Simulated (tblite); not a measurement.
**Run report: CH4GeO2, relaxed scan**

System: CH4GeO2, SMILES O=C[O][GeH3].
Method: GFN2-xTB relaxed scan under a harmonic restraint, gas phase (tblite 0.8.0).

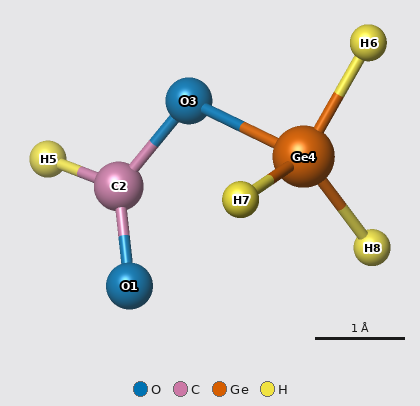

Fig. 1: The input geometry (ball-and-stick view, seen at a tilt; atoms are numbered from 1 in the order of the input). Sticks mark near contacts. Bond lengths as drawn: C–H 1.10 Å, C–O 1.20 to 1.30 Å, Ge–H 1.49 Å and Ge–O 1.85 Å.

Input file:
```
{"job": {"xc": "GFN2-xTB", "basis": "xTB", "coordinate": [["d", [3, 2], 1], ["d", [3, 0], -1]], "kind": "drive"}, "charge": 0, "multiplicity": 1}
O      1.225229     1.074636     0.512826
C      1.431764    -0.050204     0.140663
O      0.493256    -0.856259    -0.248975
Ge    -1.146452    -0.006934    -0.135751
H      2.438844    -0.496243     0.097627
H     -1.989892    -1.137130    -0.630189
H     -1.356004     0.323409     1.302112
H     -1.087689     1.158138    -1.062876
```

The first line tells a small driver script what to run in tblite; the rest is the geometry in Å.

Launch command:
```bash
OMP_NUM_THREADS=1 python <driver script> task.json out
```

The program's output:
```
point  coordinate     E/eV
  0     -0.680     -387.94989
  1     -0.523     -387.89812
  2     -0.364     -387.81464
  3     -0.201     -387.70900
  4     -0.027     -387.60190
```

Key numbers:

- outcome: converged
- hardware: 1 CPU thread, shared host
- peak memory: 0.19 GiB

The tblite run behind this (8 atoms in its input) took 0.21 s (wall time) on one thread of Arm Neoverse V1. The machine was shared, so the time is rough.
